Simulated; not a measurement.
**CH3F2In (SMILES F[CH](F)[InH2]): density, localisation and related maps**

Input file:

```
crystal:
  periodic: [false, false, false]
  atoms:
    - {symbol: F, position_ang: [0.091267, -1.779396, 0.691588]}
    - {symbol: C, position_ang: [0.570940, -0.496628, 0.620479]}
    - {symbol: F, position_ang: [1.824522, -0.568250, 0.069141]}
    - {symbol: In, position_ang: [-0.745252, 0.711803, -0.688685]}
    - {symbol: H, position_ang: [0.701165, -0.152507, 1.652313]}
    - {symbol: H, position_ang: [-1.504625, 2.114511, -0.036992]}
    - {symbol: H, position_ang: [-0.938026, 0.170477, -2.307834]}
basis:
  gaussian: {orbitals: def2-TZVPP}
hamiltonian: {xc: pbe0, dispersion: d4}
output: {orbitals: {seedname: orbitals}}
```

Launched as:

```sh
dft run in.yaml --threads 2 --pin off --events-out ev --progress --plain --max-ram 4352MiB
```

Geometry: PBE0-D4/def2-TZVP; core potentials replace the inner electrons of In.

All numbers below come from RKS PBE0-D4/def2-TZVPP.

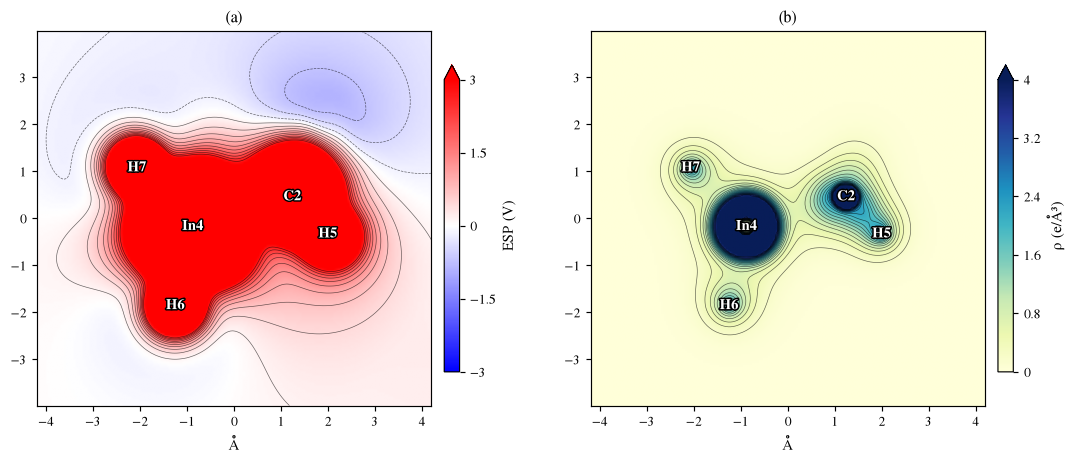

Figure 1. (a) electrostatic potential; (b) electron density on the plane of atoms In4, C2 and H5.

**What do the fields say about this system?**

The section cuts through C, In and H sites.
C–In (2.22 Å): the density is about 0.65 e/Å³ at the midpoint.
C–H (1.10 Å): ρ at the midpoint is about 2.2 e/Å³.
In–H (1.72 Å): ρ at the midpoint is about 1.2 e/Å³.
In this plane, outside the dense part of the molecule, the potential is most negative (−0.9 V) near F3, which lies off the plane.

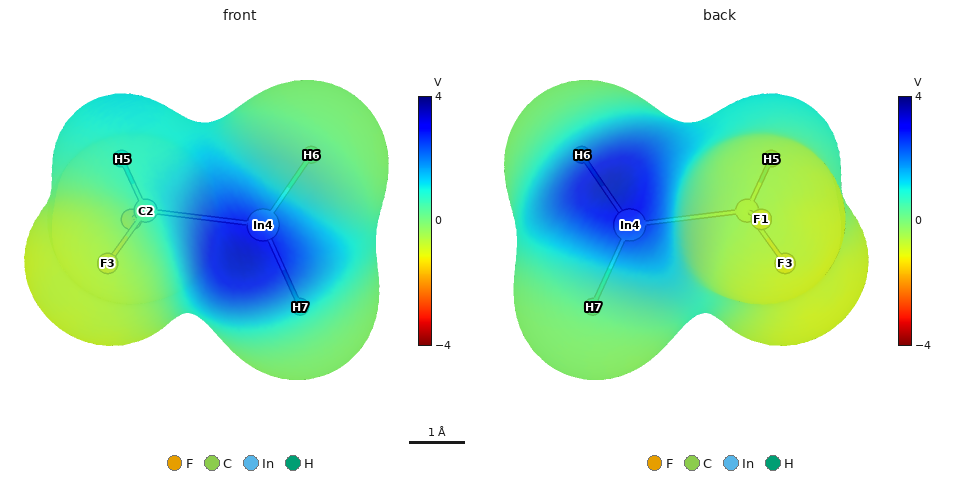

Figure 2. The electrostatic potential painted on the density surface at 0.002 e/bohr³, seen from the front and from behind; the colour scale runs from red (negative) to blue (positive).

**Where is the surface potential most negative and most positive?**

The most negative region (about −1.0 V) lies over F1 and F3, the most positive (about +3.4 V) over In4.

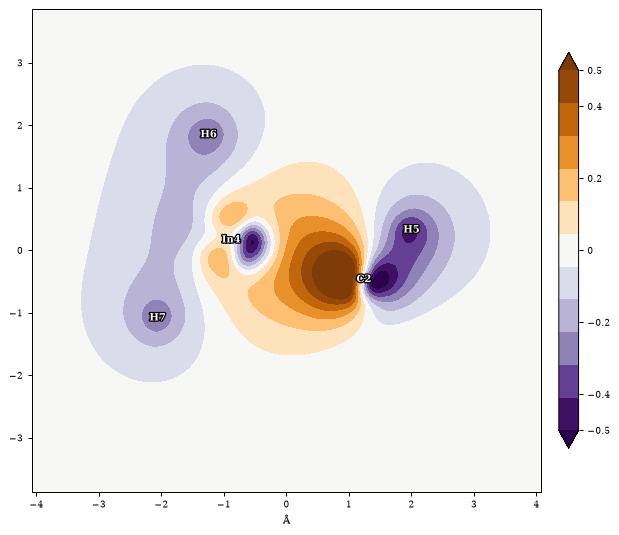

Figure 3. The HOMO on the plane of atoms C2, In4 and H6 (values in Å⁻³ᐟ²; the overall sign is arbitrary).

**Where does this orbital lie, and at what energy?**

It lies mainly on C2 (about 30 %), In4 (about 25 %), F1 (about 15 %), F3 (about 15 %) and H5 (about 5 %). Its energy is −7.43 eV.

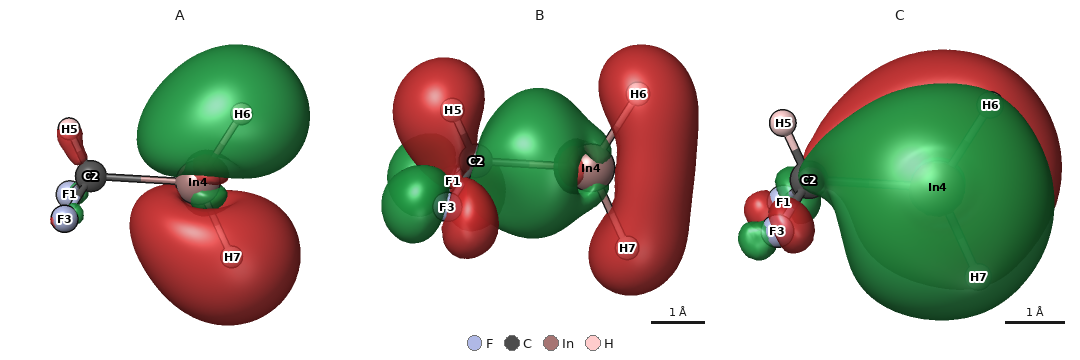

Figure 4. Three frontier orbitals at ±0.06 Å⁻³ᐟ² (green and red are the two phases), in no order.

**Order the three orbitals by energy and name them.**

A is the HOMO−1 (−8.55 eV). It lies mainly on In4 (about 40 %), H7 (about 30 %) and H6 (about 30 %). B is the HOMO (−7.43 eV). Its weight (Hirshfeld) is mainly on C2 (about 30 %), In4 (about 25 %), F1 (about 15 %), F3 (about 15 %) and H5 (about 5 %). C is the LUMO (−2.08 eV). Its weight (Hirshfeld) is mainly on In4 (about 85 %).

**What is the HOMO–LUMO gap?**

5.35 eV between the orbital energies.

Time and hardware: a run of the PBE0-D4/def2-TZVPP single point behind this (7 atoms in its input) took 2.5 s of wall time on 2 threads of Arm Neoverse V2. The host was shared with other jobs. The program was a development build.
